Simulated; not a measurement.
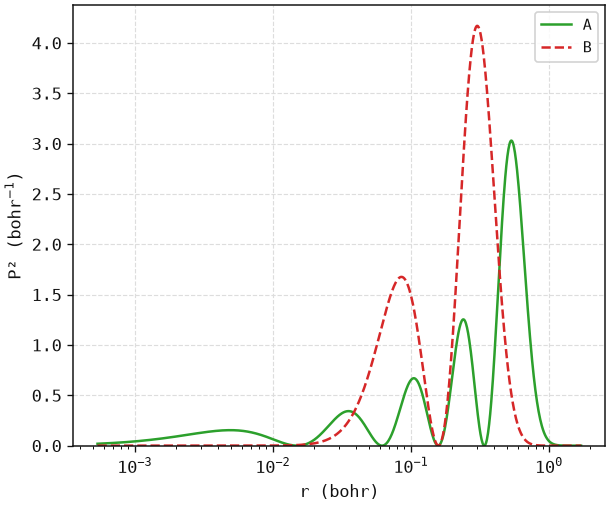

Np⁴⁵⁺ (Z = 93, 48 electrons); electrons: [Kr] 4d10 5s2. Level of theory: scalar-relativistic Kohn-Sham, PBE, spin-polarised, spherical densities, point nucleus. Computed with the in-house radial solver.

The plot shows the radial probability densities P² of 4d and 5s.

> Which curve belongs to which orbital?

A is 5s; B is 4d. 4d: outer maximum at 0.303 bohr, ⟨r⟩ = 0.315 bohr, 1 node, eigenvalue −2562 eV; 5s: outer maximum at 0.535 bohr, ⟨r⟩ = 0.526 bohr, 4 nodes, eigenvalue −1791 eV.

Run time: the run behind this needed 0.24 s on one thread (processor not recorded).
